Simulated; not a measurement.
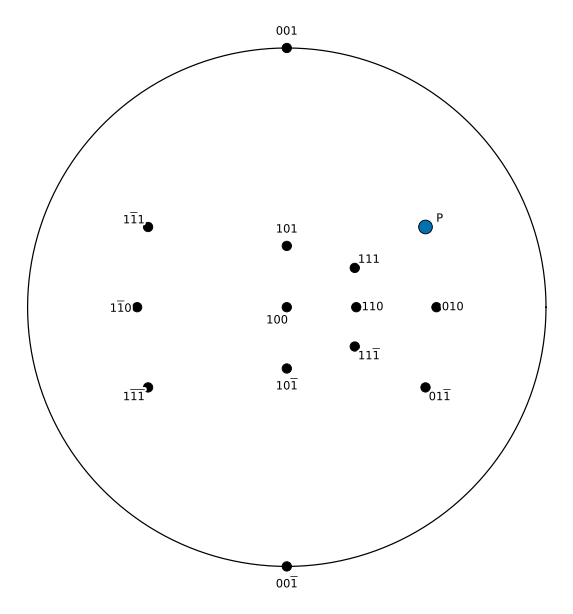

For Ra2As, the end point of a relaxation at fixed volume with the program, DFT LDA, scalar-relativistic, plane waves, PAW; the starting structure was generated, so it need not be a known form of this composition: stereographic projection of plane normals (upper hemisphere) centred on (1 0 0). All values are computed from the atomic coordinates in the standard setting (tolerance 0.002 Å).

a = 4.766 Å, b = 4.766 Å, c = 8.241 Å, α = 90.00°, β = 90.00°, γ = 120.00°.

Index the pole marked P.

P is (0 1 1), in four indices (0 1 −1 1), 63.4° from the centre.

What is the angle between the normals of (0 0 −1) and (0 1 0), and what are their d_hkl = 1/|g|?

90.0°; d = 8.241 Å and 4.127 Å.

The LDA fixed-volume relaxation behind this (3 atoms in its input) took 43 s on 4 threads (processor not recorded). The program was a development build.
